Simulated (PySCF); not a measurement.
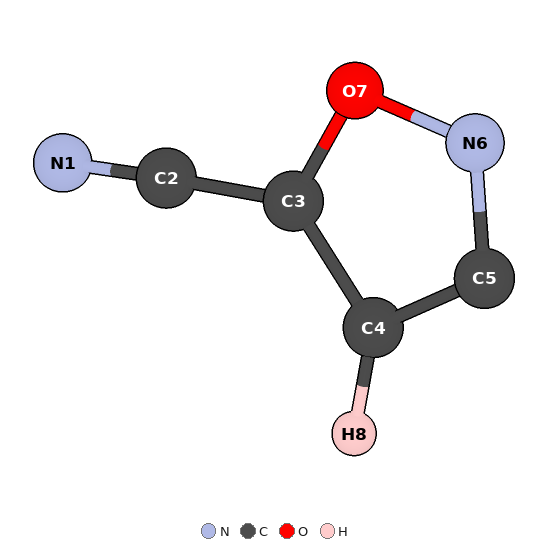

State: neutral, doublet. The geometry was computed by an optimisation with GFN2-xTB. No frequency run is at hand to confirm it as a minimum. Level of theory: UKS B3LYP, pcH-1 on C H N O, non-relativistic (PySCF 2.14.0). Fermi-contact and spin-dipolar terms alone, no spin-orbit part.

### Which nucleus has the largest dipolar (anisotropic) hyperfine coupling?

13C at C5: principal values −72.3, −56.6, 128.9 MHz.

List the isotropic and dipolar parts for the nuclei with the largest dipolar parts, one of each equivalent set.

```
atom  isotope  a_iso (MHz)   dipolar part (MHz)
  C5      13C        639.6  −72.3, −56.6, 128.9
  O7      17O        −47.6    −32.4, 14.2, 18.2
  C4      13C         77.1    −12.2, −5.7, 17.9
  H8       1H          5.0     −6.6, −5.0, 11.6
  C3      13C         28.4      −2.7, −2.7, 5.4
  N6      14N         98.5       −4.5, 0.3, 4.2
  C2      13C         −2.1      −2.2, −0.6, 2.7
  N1      14N          0.7      −1.3, −0.7, 2.0
```

Run time: the PySCF run behind this (8 atoms in its input) took 37 s of wall time on one thread (processor not recorded).
